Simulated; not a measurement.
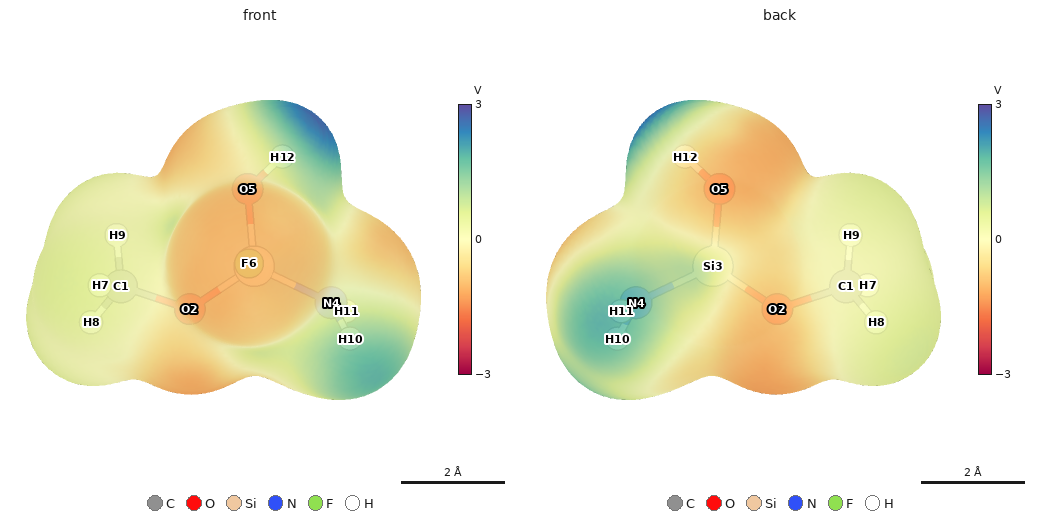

Figure 1: CH$_{6}$FNO$_{2}$Si. The electrostatic potential painted on the density surface at 0.002 e/bohr³, seen from the front and from behind; the colour scale runs from red (negative) to blue (positive).

Geometry: PBE0-D4/def2-TZVP.

All numbers below come from RKS PBE0-D4/def2-TZVPP.

The calculation's input:

```
crystal:
  periodic: [false, false, false]
  atoms:
    - {symbol: C, position_ang: [-0.124051, 1.694072, 1.110315]}
    - {symbol: O, position_ang: [0.309429, 0.367727, 0.891914]}
    - {symbol: Si, position_ang: [0.168347, -0.442379, -0.502295]}
    - {symbol: N, position_ang: [0.590215, -2.074849, -0.380186]}
    - {symbol: O, position_ang: [-1.369755, -0.228315, -0.998374]}
    - {symbol: F, position_ang: [1.173228, 0.170488, -1.579044]}
    - {symbol: H, position_ang: [0.500758, 2.406000, 0.562115]}
    - {symbol: H, position_ang: [-0.039648, 1.905982, 2.177175]}
    - {symbol: H, position_ang: [-1.165416, 1.826775, 0.803678]}
    - {symbol: H, position_ang: [1.551969, -2.349529, -0.493953]}
    - {symbol: H, position_ang: [0.106741, -2.680353, 0.262038]}
    - {symbol: H, position_ang: [-1.624816, -0.650718, -1.819482]}
basis:
  gaussian: {orbitals: def2-TZVPP}
hamiltonian: {xc: pbe0, dispersion: d4}
output: {orbitals: {seedname: orbitals}}
```

Run with:

```sh
dft run in.yaml --threads 4 --pin off --events-out ev --progress --plain --max-ram 10444MiB
```

Q: Where is the surface potential most negative and most positive?

A: The most negative region (about −1.2 V) lies over O2, the most positive (about +2.6 V) over H12. O2 is a likely acceptor of a hydrogen bond.

The PBE0-D4/def2-TZVPP single point behind this (12 atoms in its input) took 3.6 s of wall time on 4 threads of Intel Xeon Platinum 8259CL. The host was shared with other jobs. The program was a development build.
